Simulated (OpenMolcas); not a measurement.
**A workflow on BN (boron nitride)**

We compute a single-point energy (UHF/STO-3G), then the energy (CASSCF(6,6)/STO-3G), then a single-point energy (CASPT2(6,6)/STO-3G), then a single-point energy (SC-NEVPT2(6,6)/STO-3G), then a single-point energy (MRCI(6,6)/STO-3G) of BN (boron nitride). 

The results are computed with OpenMolcas 26.06.

2 further runs of the same task are left out: 2 set aside as unsound or not needed.

## (1) Starting point

BN has 2 atoms, charge 0, and is taken as a triplet. As SMILES, `B#N`. The B1–N2 distance was set to 1.903 Å, away from the relaxed value.

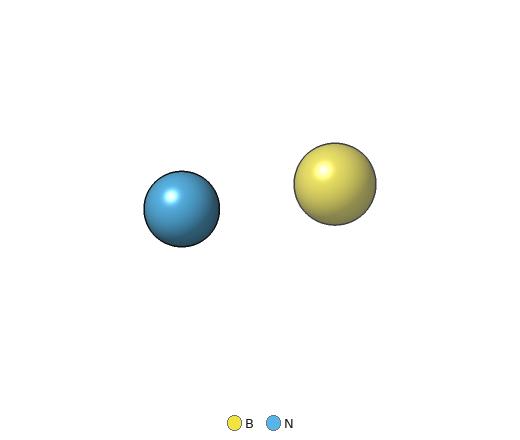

The structure, seen from a chosen angle (boron yellow, nitrogen blue).

## (2) A single-point energy at UHF/STO-3G (run 1)

Contents of coord.xyz:

```xyz
2

B      0.000000     0.000000    -0.634170
N      0.000000     0.000000     1.268430
```

Contents of step1.inp:

```
&GATEWAY
 BasLib = $CurrDir
 Coord = coord.xyz
 Basis = STO-3G
 Group = NoSym

&SEWARD

&SCF
 UHF
 Spin = 3
 Scramble = 0.25
 PrOrbitals = 1 1
```

The basis set STO-3G is read from a file made from the Basis Set Exchange's data (not shown).

Run with:

```console
$ export MOLCAS_MEM=1860
$ pymolcas step1.inp > step1.log
```

Standard output:

```text
--- Start Module: gateway ---
[...]
--- Stop Module: gateway /rc=_RC_ALL_IS_WELL_ ---
--- Start Module: seward ---
[...]
      Basis functions           10
--- Stop Module: seward /rc=_RC_ALL_IS_WELL_ ---
--- Start Module: scf ---
[...]
       Convergence after  23 Iterations
[...]
::    Total SCF energy                                -77.8938296961
[...]
      Total spin, S                                     1.1732946496
[...]
      Total electronic charge=   12.000000
      Total            charge=   -0.000000
[...]
      Dipole Moment (debye):
      Origin of the operator (angstrom)=    0.0000    0.0000    0.4310
                   X= -4.4987E-02               Y=  5.9975E-02               Z= -1.0611E+00           Total=  1.0637E+00
      Quadrupole Moment (debye*angstrom):
[...]
--- Stop Module: scf /rc=_RC_ALL_IS_WELL_ ---
[...]
```

Wall time 1.9 s (1 thread of Intel Xeon Platinum 8488C (Sapphire Rapids), shared host); peak memory 0.37 GiB.

## (3) The energy at CASSCF(6,6)/STO-3G (run 2)

coord.xyz is that of step 2.

Contents of step2.inp:

```
>>> EXPORT MOLCAS_PRINT=2

&GATEWAY
 BASLIB=$CurrDir
 COORD=coord.xyz
 BASIS=STO-3G
 GROUP=NoSym

&SEWARD

&RASSCF
 FILEORB=$CurrDir/step1.UnaOrb
 SPIN=3
 NACTEL=6 0 0
 INACTIVE=3
 RAS2=6
 ORBLISTING=Nothing
 ORBAPPEAR=Compact
```

The basis set STO-3G is read from a file made from the Basis Set Exchange's data (not shown).

Run with:

```console
$ export MOLCAS_MEM=1860
$ pymolcas step2.inp > step2.log
```

Standard output:

```text
--- Start Module: gateway ---
[...]
--- Stop Module: gateway /rc=_RC_ALL_IS_WELL_ ---
--- Start Module: seward ---
[...]
      Basis functions           10
--- Stop Module: seward /rc=_RC_ALL_IS_WELL_ ---
--- Start Module: rasscf ---
[...]
      Number of active orbitals                  6
[...]
      Spin quantum number                      1.0
[...]
      Active orbitals                            6
[...]
      Number of CSFs                           189
[...]
      Number of root(s) required                 1
[...]
      Convergence after 10 iterations
[...]
      printout of CI-coefficients larger than  0.05 for root  1
      energy=     -77.945614
      conf/sym  111111     Coeff  Weight
             1  22uu00  -0.94519 0.89338
            14  2udu0u  -0.10265 0.01054
            32  2uud0u   0.05998 0.00360
            34  2uuu0d   0.08597 0.00739
            61  2u0uud   0.05596 0.00313
            74  20uu20   0.07886 0.00622
[...]
      Natural orbitals and occupation numbers for root  1
      sym 1:   1.931994   1.879830   0.997042   1.000000   0.082354   0.108779
      ************************************************************************************************************************
      *                                                    Final results                                                     *
[...]
::    RASSCF root number  1 Total energy:    -77.94561419
[...]
      Total electronic charge=   12.000000
      Total            charge=   -0.000000
[...]
      Dipole Moment (debye):
      Origin of the operator (angstrom)=    0.0000    0.0000    0.4310
                   X=  8.0093E-06               Y=  2.1087E-05               Z= -7.9989E-01           Total=  7.9989E-01
      Quadrupole Moment (debye*angstrom):
[...]
--- Stop Module: rasscf /rc=_RC_ALL_IS_WELL_ ---
[...]
```

Wall time 1.9 s (1 thread of Intel Xeon Platinum 8488C (Sapphire Rapids), shared host); peak memory 0.37 GiB.

## (4) A single-point energy at CASPT2(6,6)/STO-3G (run 3)

coord.xyz is that of step 3.

Contents of step3.input:

```
>>> EXPORT MOLCAS_PRINT=2

&GATEWAY
  BasLib = $CurrDir
  Coord = coord.xyz
  Basis = STO-3G
  Group = NoSym

&SEWARD

&RASSCF
  FileOrb = $CurrDir/step2.RasOrb
  Spin = 3
  Nactel = 6 0 0
  Inactive = 3
  Ras2 = 6
  OrbListing = Nothing
  OrbAppear = Compact

&CASPT2
  Imaginary = 0.1
  Frozen = 2
```

The basis set STO-3G is read from a file made from the Basis Set Exchange's data (not shown).

Run with:

```console
$ export MOLCAS_MEM=1860
$ pymolcas step3.input > step3.log
```

Standard output:

```text
--- Start Module: gateway ---

                                              &GATEWAY

                       available to each process: 1.9 GB of memory, 1 thread

 Basis Set     1 Label: B.STO-3G
 Basis set is read from library:.
 basistype.tbl is not found

 Basis Set     2 Label: N.STO-3G
 Basis set is read from library:.
 basistype.tbl is not found

++    Symmetry information:
      ---------------------

                    Character Table for C1

                             E
                    a        1  x, y, xy, Rz, z, xz, Ry, yz, Rx, I
--

++    Basis set information:
      ----------------------

      Basis set label: B.STO-3G.........

[... 84 lines left out ...]
      Nuclear repulsion energy =    9.73468011
[... 84 lines left out ...]
      Note: transformation to natural orbitals
[... 4 lines left out ...]
      conf/sym  111111     Coeff  Weight
[... 13 lines left out ...]
++    Final optimization conditions:
[... 16 lines left out ...]
::    RASSCF root number  1 Total energy:    -77.94561419
[... 57 lines left out ...]
      Natural orbitals for root   1 are written to the RASORB.1 file
[... 53 lines left out ...]
      Imaginary shift                            0.10
[... 11 lines left out ...]
++ CASPT2 computation for group   1

********************************************************************************
 Multi-State initialization phase begins for group   1
--------------------------------------------------------------------------------
********************************************************************************
 Compute H0 matrices for state    1
--------------------------------------------------------------------------------
--------------------------------------------------------------------------------
 H0 matrices have been computed.

********************************************************************************
  CASPT2 EQUATION SOLUTION
--------------------------------------------------------------------------------
 Invalid disk address                    -8
 I/O error in DaFile_checkarg
 Unit =                    45

--- Stop Module: caspt2 /rc=-6 ---

.########################.
.# Non-zero return code #.
.########################.

    Timing: Wall=1.69 User=1.26 System=0.35
```

Run time: 1.9 s. Hardware: 1 thread of Intel Xeon Platinum 8488C (Sapphire Rapids), shared host; peak memory 0.37 GiB.

The run ended with an error.

## (5) A single-point energy at SC-NEVPT2(6,6)/STO-3G (run 4)

coord.xyz is that of step 4.

Contents of step4.inp:

```
* BN NEVPT2

&GATEWAY
 BasLib=$CurrDir
 Coord=coord.xyz
 Basis=STO-3G
 Group=NoSym

&SEWARD

&RASSCF
 FileOrb=$CurrDir/step2.RasOrb
 Spin=3
 Nactel=6 0 0
 Inactive=3
 Ras2=6
 OrbListing=Nothing
 OrbAppear=Compact

&CASPT2
 SC-NEVPT2
 Frozen=2
```

The basis set STO-3G is read from a file made from the Basis Set Exchange's data (not shown).

Run with:

```console
$ export MOLCAS_MEM=1860
$ pymolcas step4.inp > step4.log
```

Standard output:

```text
--- Start Module: gateway ---
[...]
--- Stop Module: gateway /rc=_RC_ALL_IS_WELL_ ---
[...]
      Basis functions           10
[...]
--- Start Module: rasscf ---
[...]
      Number of active orbitals                  6
[...]
      Spin quantum number                      1.0
[...]
      Active orbitals                            6
[...]
      Number of CSFs                           189
[...]
      Number of root(s) required                 1
[...]
      Convergence after  4 iterations
[...]
      printout of CI-coefficients larger than  0.05 for root  1
      energy=     -77.945614
      conf/sym  111111     Coeff  Weight
             1  22uu00  -0.94519 0.89338
            14  2udu0u  -0.10265 0.01054
            32  2uud0u   0.05998 0.00360
            34  2uuu0d   0.08597 0.00739
            61  2u0uud   0.05596 0.00313
            74  20uu20   0.07886 0.00622
[...]
      Natural orbitals and occupation numbers for root  1
      sym 1:   1.931994   1.879831   0.997043   1.000000   0.082354   0.108779
      ************************************************************************************************************************
      *                                                    Final results                                                     *
[...]
::    RASSCF root number  1 Total energy:    -77.94561419
[...]
      Total electronic charge=   12.000000
      Total            charge=   -0.000000
[...]
      Dipole Moment (debye):
      Origin of the operator (angstrom)=    0.0000    0.0000    0.4310
                   X=  7.6686E-06               Y=  9.3357E-06               Z= -7.9992E-01           Total=  7.9992E-01
      Quadrupole Moment (debye*angstrom):
[...]
--- Stop Module: rasscf /rc=_RC_ALL_IS_WELL_ ---
--- Start Module: caspt2 ---
[...]
 ###    WARNING: User changed nr of frozen orbitals.                         ###
 ###############################################################################
[...]
      E2 (Variational):          -0.0091122457
[...]
      E2 (Variational):          -0.0088123517
      Total energy:             -77.9544265450
[...]
      Reference weight:           0.99498
[...]
::    SC-NEVPT2 Root  1     Total energy:    -77.95442654
[...]
--- Stop Module: caspt2 /rc=_RC_ALL_IS_WELL_ ---
[...]
```

Wall time 2 s (1 thread of Intel Xeon Platinum 8488C (Sapphire Rapids), shared host); peak memory 0.37 GiB.

## (6) The energy at MRCI(6,6)/STO-3G (run 5)

coord.xyz is that of step 5.

Contents of step5.inp:

```
* BN MRCI
>>> EXPORT MOLCAS_PRINT=2

&GATEWAY
 BasLib = $CurrDir
 Coord = coord.xyz
 Basis = STO-3G
 Group = NoSym

&SEWARD

&RASSCF
 FileOrb = $CurrDir/step2.RasOrb
 Spin = 3
 Nactel = 6 0 0
 Inactive = 3
 Ras2 = 6
 OrbListing = Nothing
 OrbAppear = Compact

&MOTRA
 LumOrb
 Frozen = 2

&GUGA
 Electrons = 8
 Spin = 3
 Inactive = 1
 Active = 6
 CIAll = 1

&MRCI
 SDCI
```

The basis set STO-3G is read from a file made from the Basis Set Exchange's data (not shown).

Run with:

```console
$ export MOLCAS_MEM=1860
$ pymolcas step5.inp > step5.log
```

Standard output:

```text
--- Start Module: gateway ---
[...]
--- Stop Module: gateway /rc=_RC_ALL_IS_WELL_ ---
[...]
      Basis functions           10
[...]
      Number of active orbitals                  6
[...]
      Spin quantum number                      1.0
[...]
      Active orbitals                            6
[...]
      Number of CSFs                           189
[...]
      Number of root(s) required                 1
[...]
      Convergence after  4 iterations
[...]
      printout of CI-coefficients larger than  0.05 for root  1
      energy=     -77.945614
      conf/sym  111111     Coeff  Weight
             1  22uu00  -0.94519 0.89338
            14  2udu0u  -0.10265 0.01054
            32  2uud0u   0.05998 0.00360
            34  2uuu0d   0.08597 0.00739
            61  2u0uud   0.05596 0.00313
            74  20uu20   0.07886 0.00622
[...]
      Natural orbitals and occupation numbers for root  1
      sym 1:   1.931994   1.879831   0.997043   1.000000   0.082354   0.108779
      ************************************************************************************************************************
      *                                                    Final results                                                     *
[...]
::    RASSCF root number  1 Total energy:    -77.94561419
[...]
      Dipole Moment (debye):
      Origin of the operator (angstrom)=    0.0000    0.0000    0.4310
                   X=  7.6686E-06               Y=  9.3357E-06               Z= -7.9992E-01           Total=  7.9992E-01
      Quadrupole Moment (debye*angstrom):
[...]
      *** WARNING: Default frozen orbitals is overwritten by user input.
      *** Default values:   2
[...]
--- Start Module: guga ---
[...]
--- Stop Module: guga /rc=_RC_ALL_IS_WELL_ ---
--- Start Module: mrci ---
[...]
       (But an ACPF correction will be computed)
       USE THE DEFAULT ACPF G-VALUE GFAC=  0.25000000000000000
[...]
                      CI ENERGY:   -77.97020640
[...]
                ACPF CORRECTION:    -0.00085958
[...]
      Total electronic charge=   12.000000
      Total            charge=    0.000000
[...]
     ACPF CORRECTION:     -0.00085958
[...]
  CI State   1     Total energy:    -77.97020640     QDav:     -0.00115962     QACPF:     -0.00085958
[...]
--- Stop Module: mrci /rc=_RC_ALL_IS_WELL_ ---
[...]
```

It took 2.9 s on 1 thread of Intel Xeon Platinum 8488C (Sapphire Rapids), shared host; peak memory 0.37 GiB.

## (7) Summary of results

```
                                                    quantity                value
                             run 1, UHF/STO-3G: total energy         -77.89383 Eh
                            run 1, UHF/STO-3G: dipole moment               1.06 D
       run 1, UHF/STO-3G: HOMO energy (highest over α and β)             -6.04 eV
        run 1, UHF/STO-3G: LUMO energy (lowest over α and β)              6.30 eV
                                     run 1, UHF/STO-3G: ⟨S²⟩                2.550
                     run 2, CASSCF(6,6)/STO-3G: total energy         -77.94561 Eh
   run 2, CASSCF(6,6)/STO-3G: dipole moment (CASSCF density)               0.80 D
                  run 4, SC-NEVPT2(6,6)/STO-3G: total energy         -77.95443 Eh
run 4, SC-NEVPT2(6,6)/STO-3G: dipole moment (CASSCF density)               0.80 D
                       run 5, MRCI(6,6)/STO-3G: total energy         -77.97021 Eh
     run 5, MRCI(6,6)/STO-3G: dipole moment (CASSCF density)               0.80 D
                                   run 3, CASPT2(6,6)/STO-3G  no result (crashed)
```

**Reading.** ⟨S²⟩ (run 1, UHF/STO-3G) is 2.55 where a pure triplet has 2.00: the reference is spin-contaminated. 1 of the 5 runs did not end normally.
